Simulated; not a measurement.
# Zn_Al in AlAs: formation energy and charge states

Zn on an Al site (Zn_Al) in AlAs (F4̄3m), in a supercell of 64 atoms. The energies are PBE results of an electronic-structure code. Formation energies are given with chemical potentials of the pure elements. For Al that is the Al-rich limit. Other conditions shift all charge states alike, by an amount that depends on the compounds of Zn too. Each straight piece belongs to one charge state, whose charge is the slope; dots mark the transition levels.

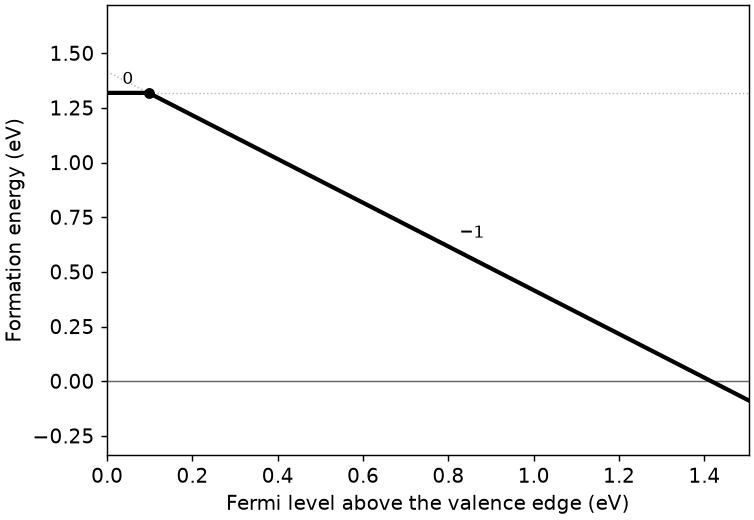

**Which charge state is the lowest with the Fermi level 0.9 eV above the valence edge, and what does the defect cost there?** −1, at 0.52 eV.

**Where is the level ε(0/−1)?** 0.10 eV above the valence edge, which is 1.41 eV below the conduction edge.

**Does it act as a donor or an acceptor when the Fermi level is in the middle of the gap?** As an acceptor: it is negatively charged.

Levels within about 0.2 eV of a band edge can't be told from shallow ones in a cell of 64 atoms. Where a line runs below zero the crystal would take up the defect until the Fermi level has moved. Charge states from 0 to −1 were run. Charged states carry corrections for the periodic images and the potential's zero, of up to 0.13 eV. PBE gives a gap of 1.50 eV, probably less than the measured one, and it can misplace deep levels by several tenths of an eV. Zn is taken from the pure element. If one of its compounds is more stable under these conditions, the defect costs more, by the same amount in every charge state.

Values given without a source come from calculations.

Wall times in the study that this comes from, which may hold more runs than are used here, all on 4 threads of Arm Neoverse V2, shared host:

| run | level | formula | atoms | charge | k-mesh | cutoff | wall time |
| --- | --- | --- | --- | --- | --- | --- | --- |
| relaxation of atoms | PBE, spin-polarised | Al31ZnAs32 | 64 | 0 | 1×1×1 | 420 eV | 3.2 min |
| relaxation of atoms | PBE | Al31ZnAs32 | 64 | -1 | 1×1×1 | 420 eV | 47 s |
| SCF and bands | PBE | AlAs | 8 | 0 | 2×2×2 | 420 eV | 7.4 s |
| SCF and fields at the nuclei, from a saved state | PBE, spin-polarised | Al31ZnAs32 | 64 | 0 | 2×2×2 | 420 eV | 5.1 min |
| SCF, from a saved state | PBE | Al31ZnAs32 | 64 | -1 | 2×2×2 | 420 eV | 2.5 min |
| SCF, from a saved state | PBE, spin-polarised | Al31ZnAs32 | 64 | 0 | 2×2×2 | 420 eV | 5.7 min |
| SCF and bands | PBE | AlAs | 8 | 0 | 4×4×4 | 420 eV | 7.5 s |
| place-levels (post-processing) | PBE | Al31ZnAs32 | 64 | 0 | – | – | 0.17 s |

Each time is that of one step. Some steps read the files of earlier runs, which need not all be listed here.
